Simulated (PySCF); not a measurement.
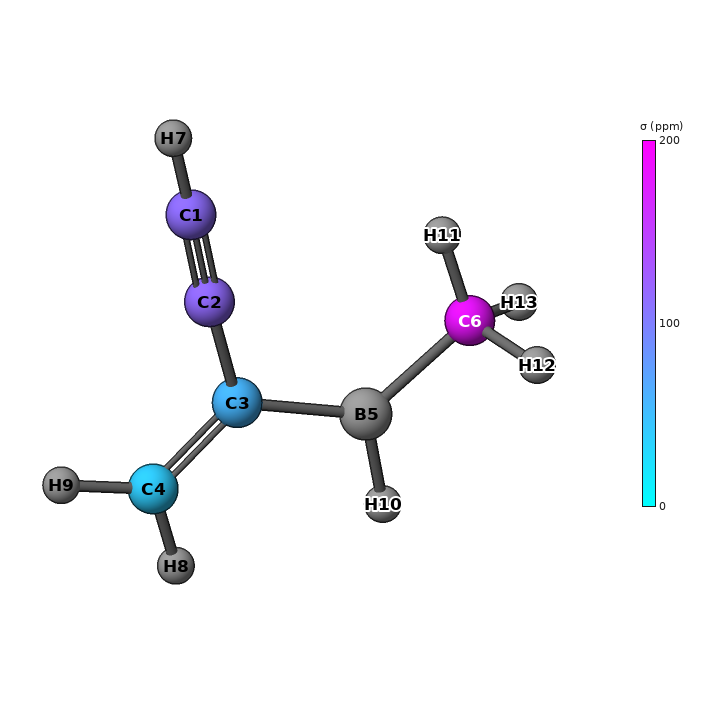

Atoms are coloured by their isotropic NMR shieldings (C only, the others grey). The computed structure is the end point of a PBE0-D3(BJ)/def2-SVP optimisation. No frequency run is at hand to confirm it as a minimum. Level of theory: GIAO PBE0/aug-cc-pVDZ NMR shielding, non-relativistic, gas phase (PySCF 2.14.0).

> Which C atom is the most shielded (lowest chemical shift)?

C6 (182.9 ppm).

> Which C atom is the least shielded (highest chemical shift)?

C4 (38.6 ppm).

> How wide is the range of C shifts?

144.3 ppm.

List the isotropic NMR shieldings of the C atoms.

```csv
atom,σ (ppm)
C1,112.7
C2,115.5
C3,56.6
C4,38.6
C6,182.9
```

The PBE0/aug-cc-pVDZ NMR shielding run behind this (13 atoms in its input) took 19 s (wall time) on one thread of Arm Neoverse V1, with a peak memory of 0.89 GiB. The host was shared with other jobs, which can slow a run.
